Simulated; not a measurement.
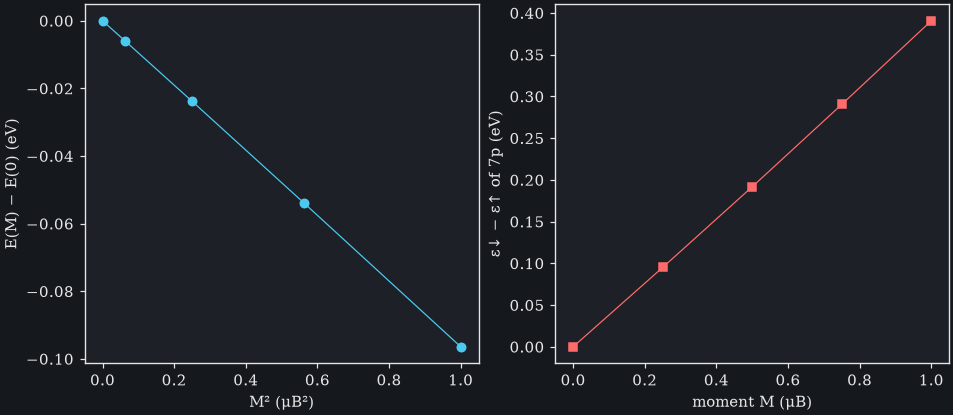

For Lr in [Rn] 5f14 7s2 7p1, the spin moment of the 7p shell is fixed at a series of values. All numbers are computed, not measured: scalar-relativistic Kohn-Sham, LDA (Slater exchange, Perdew-Wang correlation), spin-polarised, spherical densities, finite nucleus (the in-house radial solver). The plot shows the energy and the exchange splitting.

> Describe both curves.

The energy falls with the moment, to −0.0964 eV at M = 1 μB, the largest moment run; with one electron or hole in the shell the exact energy would hardly depend on M, so most of the fall is the functional's fractional-spin error. A fit E = −I M²/4 gives an exchange integral I of about 0.38 eV, and the exchange splitting grows nearly in proportion to M, to 0.391 eV (0.39 eV per μB).

Timing: 5 timed runs behind this needed 0.39 to 0.42 s of wall time each (median 0.41 s), on one thread (processor not recorded).
